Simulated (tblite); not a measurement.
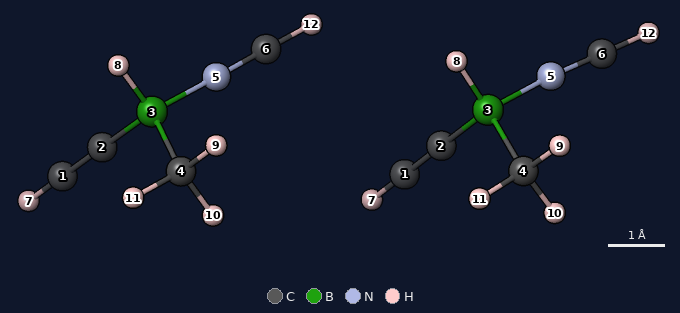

Two geometries of C4H6BN, drawn at one scale. One is the start of a relaxation, the other its converged end. Style: ball-and-stick. Shown from a free direction.

These are results of tblite 0.8.0, GFN2-xTB geometry optimisation, gas phase, not measurements. 

Question: Which one is relaxed?

Answer: The right one is the relaxed one. The atom that moves furthest after the best rigid fit is H12 (0.16 Å). By element the largest moves are H 0.16 Å, C 0.12 Å, N 0.11 Å, B 0.09 Å. Near-neighbour distances that change, for instance: B3–C4 1.600 → 1.641 Å, C4–H10 1.120 → 1.088 Å, C2–B3 1.527 → 1.558 Å, B3–N5 1.490 → 1.463 Å. Bond angles that change, for instance: C2–B3–N5 109.7° → 105.2°, C2–B3–H8 109.2° → 113.0°, C4–B3–N5 109.0° → 105.5°. Over 44 geometry steps the energy falls by 3.87 kcal/mol. The run took 0.29 s on 1 thread of Arm Neoverse N1 (shared host).
